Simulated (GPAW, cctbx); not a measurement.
# NbC: does the functional change the density? PBE, LDA, RPBE and r²SCAN

NbC (space group Fm3̄m, No. 225), with a = 4.479 Å. The same cell was run with PBE, LDA, RPBE and r²SCAN in GPAW, and the bars show how far three structure factors of the conventional cell lie from those by PBE. The cell and the atoms were relaxed with PBE first. Core electrons are frozen as in free atoms, for r²SCAN as in those by PBE.

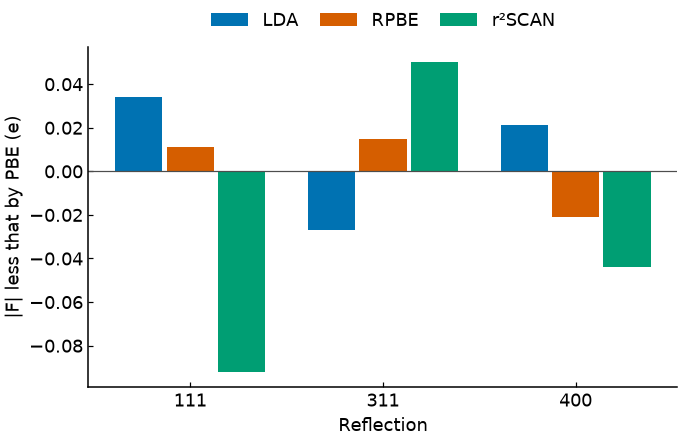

| functional | F(111) (e) | F(311) (e) | F(400) (e) |
| --- | --- | --- | --- |
| PBE | 113.842 | 92.495 | 98.469 |
| LDA | 113.876 | 92.468 | 98.490 |
| RPBE | 113.853 | 92.510 | 98.448 |
| r²SCAN | 113.750 | 92.545 | 98.425 |

The largest difference is −0.092 e, by r²SCAN on 111. For comparison, bonding itself changes |F| of 111 by −1.994 e with PBE, so the choice of functional is a small correction to it.

Values given without a source come from calculations.

Run times and hardware (NbC), on shared hosts:

| program | run | level | atoms | k-mesh | cutoff | hardware | runs | wall time |
| --- | --- | --- | --- | --- | --- | --- | --- | --- |
| GPAW | SCF and density | PBE | 2 | 9×9×9 | 550 eV | 4 MPI ranks of Arm Neoverse V2 | 1 | 5.9 s |
| cctbx | structure factors | – | – | – | – | 1 thread of Arm Neoverse V2 | 3 | 0.24 to 0.25 s each |
| GPAW | SCF and density | LDA | 2 | 9×9×9 | 550 eV | 4 MPI ranks of Arm Neoverse V2 | 1 | 5.6 s |
| GPAW | SCF and density | RPBE | 2 | 9×9×9 | 550 eV | 4 MPI ranks of Arm Neoverse V2 | 1 | 5.9 s |
| GPAW | SCF and density | r2SCAN | 2 | 9×9×9 | 550 eV | 4 MPI ranks of Arm Neoverse V2 | 1 | 10 s |

Each time is that of one step. Some steps read the files of earlier runs, which need not all be listed here.
